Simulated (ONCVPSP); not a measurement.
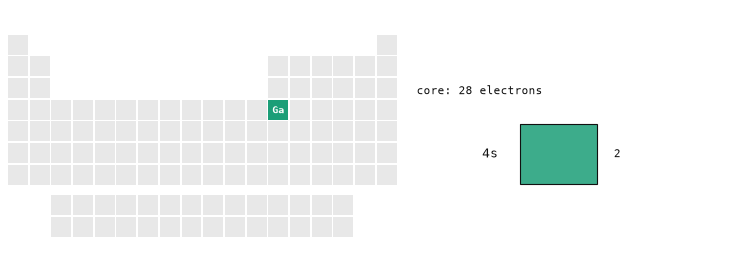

**Figure 1.** Left, the place of gallium in the periodic table; right, the valence shells of the reference configuration: a box for each of the 2l + 1 orbitals, shaded by the share of the shell that is filled, with the electron count at the right. The shells are those of the unaltered input.

## Pseudopotential generation for Ga

- system: gallium (Ga, Z = 31), core [Ar] 3d10, reference valence 4s2 (an ion of charge +1), valence charge 3. (This line and the method describe the unaltered input from which the odd one was made.)
- method: ONCV potential, PBEsol, scalar-relativistic, made with ONCVPSP 4.0.1

The input:
```
# ATOM AND REFERENCE CONFIGURATION
# atsym  z   nc   nv     iexc    psfile
  Ga 31.00    6    1  -116133      upf
#
#   n    l    f
    1    0    2.00
    2    0    2.00
    2    1    6.00
    3    0    2.00
    3    1    6.00
    3    2   10.00
    4    0    2.00
#
# PSEUDOPOTENTIAL AND OPTIMIZATION
# lmax
    2
#
#   l,   rc,      ep,       ncon, nbas, qcut
    0    1.65    0.00    3    6    3.70
    1    1.50    0.09    4   11    6.50
    2    1.70    0.13    3    6    5.50
#
# LOCAL POTENTIAL
# lloc, lpopt,  rc(5),   dvloc0
    4    5    1.05    0.00
#
# VANDERBILT-KLEINMAN-BYLANDER PROJECTORs
# l, nproj, debl
    0    2    3.80
    1    3    1.50
    2    2    0.80
#
# MODEL CORE CHARGE
# icmod, fcfact, rcfact
    3    3.00    1.10
#
# LOG DERIVATIVE ANALYSIS
# epsh1, epsh2, depsh
   -2.00    5.00    0.02
#
# OUTPUT GRID
# rlmax, drl
    6.00    0.01
#
# TEST CONFIGURATIONS
# ncnf
    4
# nvcnf
#   n    l    f
    2
    4    0    2.00
    4    1    1.00
#
    1
    4    0    1.00
#
    2
    4    0    2.00
    4    1    0.50
#
    2
    4    0    1.00
    4    1    2.00
#
```

Run as:
```bash
oncvpsp.x < Ga.dat > Ga.out
```

Output (extracts):
```
ONCVPSP  (Optimized Norm-Conservinng Vanderbilt PSeudopotential)
scalar-relativistic version 4.0.1

ONCVPSP  (Optimized Norm-Conservinng Vanderbilt PSeudopotential)
scalar-relativistic version 4.0.1 03/01/2019

While it is not required under the terms of the GNU GPL, it is
suggested that you cite D. R. Hamann, Phys. Rev. B 88, 085117 (2013)
in any publication utilizing these pseudopotentials.

test_data: must have ncon+2 <= nbas <= ncon+5, l=   1
ERROR: test_data found   1 ERROR; stopping
```

Outcome:

| quantity | value |
| --- | --- |
| outcome | refused by the program |
| hardware | 1 CPU thread, shared host |

Diagnosis:

This input holds a deliberate fault: nbas of l = 1 set to 11. The generator stopped with the message “test_data: must have ncon+2 <= nbas <= ncon+5, l= 1”.

The ONCVPSP run behind this lasted 0.02 s of wall time on one thread (processor not recorded).
